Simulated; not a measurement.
C$_{2}$H$_{10}$OSi$_{3}$ (SMILES C[Si]([SiH3])([SiH3])C=O)

```xyz
16

C    -0.8948    0.5543   -1.6786
C     0.9910    2.7996   -0.8172
O     0.6637    3.3128   -1.8650
Si    0.2677    1.0772   -0.2946
Si   -0.7947    1.3529    1.7852
Si    2.0810   -0.3854    0.0264
H    -1.6877    1.3092   -1.8011
H    -1.3633   -0.4226   -1.4853
H    -0.3383    0.4987   -2.6276
H    -1.9613    2.2819    1.6683
H     0.1752    1.9208    2.7725
H    -1.2825    0.0365    2.3020
H     2.8156   -0.6119   -1.2568
H     1.6039   -1.7058    0.5430
H     3.0274    0.2016    1.0253
H     1.7239    3.3228   -0.1331
```

Geometry: r2SCAN-D4/def2-SVP.

Computed with isolated molecule in a Gaussian basis; Kohn-Sham density functional theory, functional PBE0.

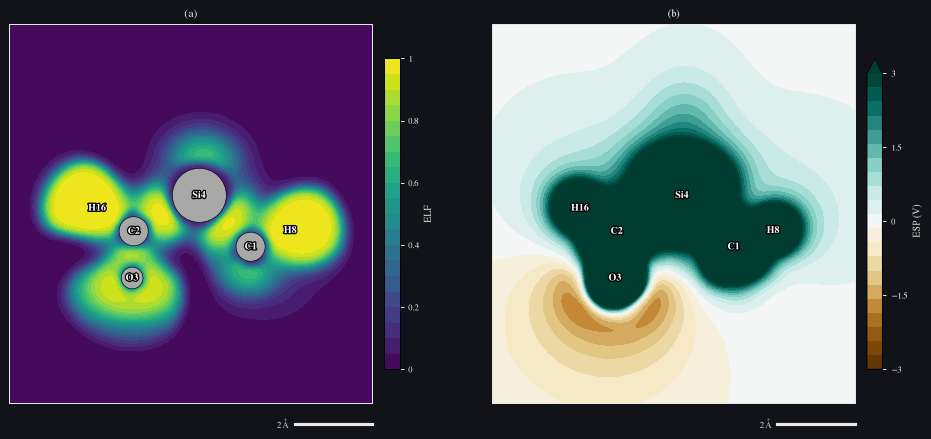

Figure 1. (a) ELF; (b) electrostatic potential on the plane of atoms Si4, C2 and H16. Grey discs cover the atomic cores in the ELF map.

Question: What does the map show?

Answer: The plane passes through C, O, Si and H nuclei. C–O (1.21 Å): the ELF peaks at about 0.85 between the atoms (a multiple bond). C–Si (1.88 Å): the ELF peaks at about 0.95 between the atoms (a covalent bond). C–H (1.10 Å): the ELF climbs to about 1 towards the hydrogen, as it does in any bond to H (a covalent bond by its length). C–Si (1.94 Å): the ELF peaks at about 1 between the atoms; a covalent bond. The ELF also peaks beside O3, away from the bonds: lone-pair regions. In this plane, outside the dense part of the molecule, the potential is most negative (−1.8 V) near O3.

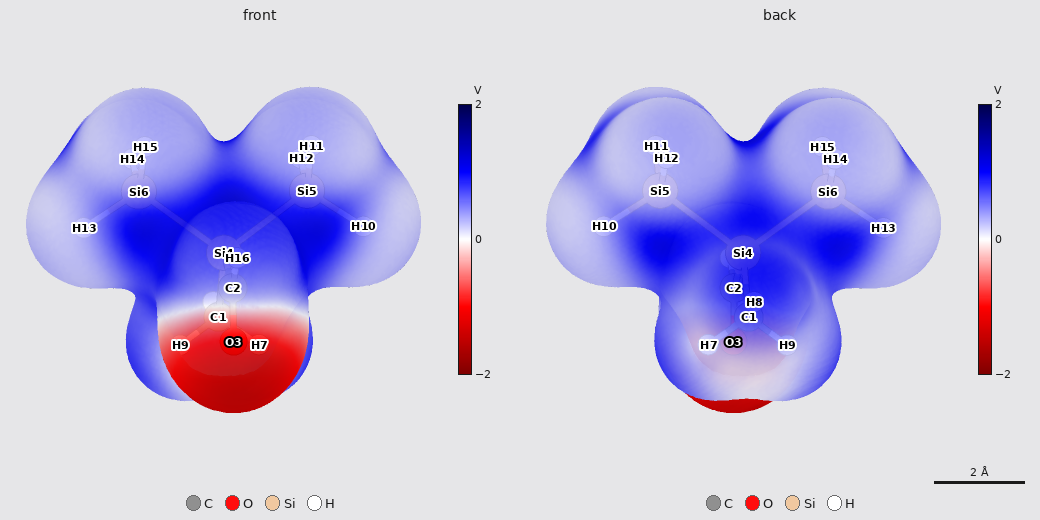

Figure 2. The molecular electrostatic potential painted on the density surface at 0.002 e/bohr³, seen from the front and from behind; red is negative and blue positive.

Question: Describe the electrostatic potential map.

Answer: The most negative region (about −1.5 V) lies over O3, the most positive (about +1.1 V) over C2, Si4, Si5 and Si6. O3 is a likely acceptor of a hydrogen bond.

Question: What dipole moment does the calculation give?

Answer: Its dipole moment is 1.94 D.

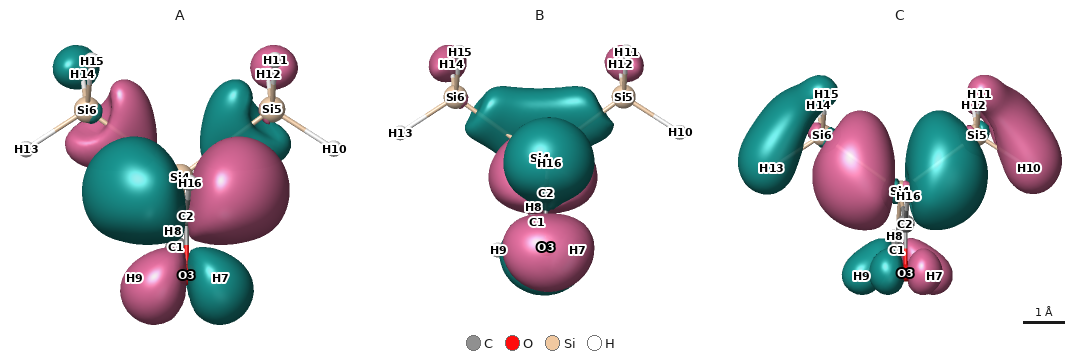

Figure 3. Three frontier orbitals at ±0.08 Å⁻³ᐟ² (teal and pink are the two phases), in no order.

Question: Order the three orbitals by energy and name them.

Answer: C is the HOMO−1 (−7.98 eV). It lies mainly on Si4 (about 30 %), Si5 (about 20 %) and Si6 (about 20 %). B is the HOMO (−6.98 eV). Its weight (Hirshfeld) is mainly on O3 (about 45 %), C2 (about 20 %), Si4 (about 15 %) and H16 (about 10 %). A is the LUMO (−1.76 eV). Its weight (Hirshfeld) is mainly on C2 (about 35 %), O3 (about 30 %), Si4 (about 10 %), Si5 (about 5 %) and Si6 (about 5 %); π-antibonding (π*) across C2–O3.

Question: What is the HOMO–LUMO gap?

Answer: 5.22 eV between the orbital energies.

Time and hardware: the run behind this (16 atoms in its input) took 9.9 s of wall time on 2 threads of Arm Neoverse V2. Launch command: `dft run input.yaml --threads 2 --pin off --max-ram 5220MiB --events-out events.jsonl --progress --plain --runs-dir runs`. The host was shared with other jobs. The program was a development build.
